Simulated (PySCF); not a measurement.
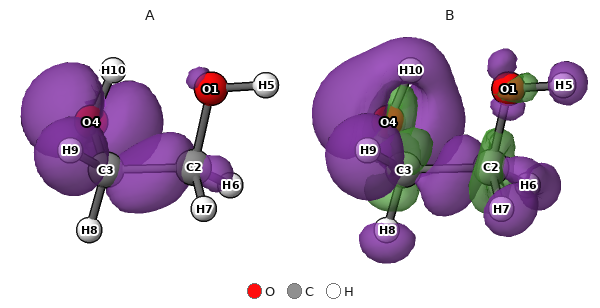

Figure. C$_{2}$H$_{6}$O$_{2}$, SMILES `OCCO`. The Fukui function f⁻ from two separate SCF calculations and the density of the HOMO, at ±0.03 e/Å³ (purple positive, green negative).

PySCF calculation, ωB97X/def2-SVPD, gas phase; geometry: GFN2-xTB. No frequency check shows the geometry to be a minimum.

The calculation's input:

```python
import numpy as np
from pyscf import gto, scf, dft
from pyscf.scf import atom_ks, atom_hf
from scipy.linalg import block_diag

def solve(mol, dm0=None, hcore=None):
    mf = (dft.UKS if mol.spin else dft.RKS)(mol, xc='wb97x')
    mf.grids.level = 3
    mf = mf.density_fit(auxbasis='def2-universal-jkfit')
    mf.conv_tol, mf.max_cycle = 1e-8, 80
    if hcore is not None:
        mf.get_hcore = lambda *args: hcore
    mf.kernel(dm0)
    if not mf.converged:
        mf = mf.newton().run(mf.mo_coeff, mf.mo_occ, max_cycle=30)
    assert mf.converged, 'SCF not converged'
    return mf

mol = gto.M(atom='''
O     -1.34785    -0.57258     0.20163
C     -0.68498     0.58234    -0.27708
C      0.73718     0.55547     0.28465
O      1.45979    -0.54787    -0.19086
H     -2.24726    -0.58757    -0.13849
H     -0.64469     0.57408    -1.37461
H     -1.19497     1.49538     0.05694
H      1.27969     1.44826    -0.03208
H      0.68035     0.53655     1.38222
H      0.91818    -1.32993    -0.02554
''', basis='def2-svpd', charge=0, spin=0, verbose=4)
mf = solve(mol)
out = dict(e0=mf.e_tot, dm0=mf.make_rdm1(), c=mf.mo_coeff, occ=mf.mo_occ, eps=mf.mo_energy)
for name, dq, spin in [('cation', 1, 1), ('anion', -1, 1)]:
    ion = mol.copy().set(charge=mol.charge + dq, spin=spin).build()
    mi = solve(ion)
    if spin and dq > 0 and mol.nao < 130:
        c, _, stable, _ = mi.stability(return_status=True)
        if not stable:
            mi = solve(ion, mi.make_rdm1(c, mi.mo_occ))
    print(name, 'vertical energy change / eV', (mi.e_tot - mf.e_tot) * 27.211386)
    out.update({'e_' + name: mi.e_tot, 'dm_' + name: mi.make_rdm1(), 's2_' + name: mi.spin_square()[0], 'eps_' + name: mi.mo_energy, 'occ_' + name: mi.mo_occ})
# spherically averaged free atoms, for the promolecule
atm = atom_ks.get_atm_nrks(mol, xc='wb97x')
pro = block_diag(*[(atm[a[0]][2] * atm[a[0]][3]) @ atm[a[0]][2].T for a in mol._atom])
np.savez('result.npz', pro=pro, **out)
```

Command:

```sh
OMP_NUM_THREADS=1 python input.py
```

The run took 99 s on 1 thread of Arm Neoverse V1, with other jobs on the host, peak memory 0.63 GiB.

Partitions, critical points and surface values were worked out afterwards from this run's density.

### Which panel is which, and how good is the frozen-orbital picture?

B is f⁻ (it has negative regions), A the HOMO density. The HOMO lies on O4 (59 %), C3 (13 %) and C2 (8 %); f⁻ (Hirshfeld-condensed) is largest on O4 (0.37); the vertical ionisation energy is 10.57 eV (the stability of the cation's solution wasn't checked). Relaxation shifts 29 % of the electron between atoms. The orbital energy is −10.38 eV.
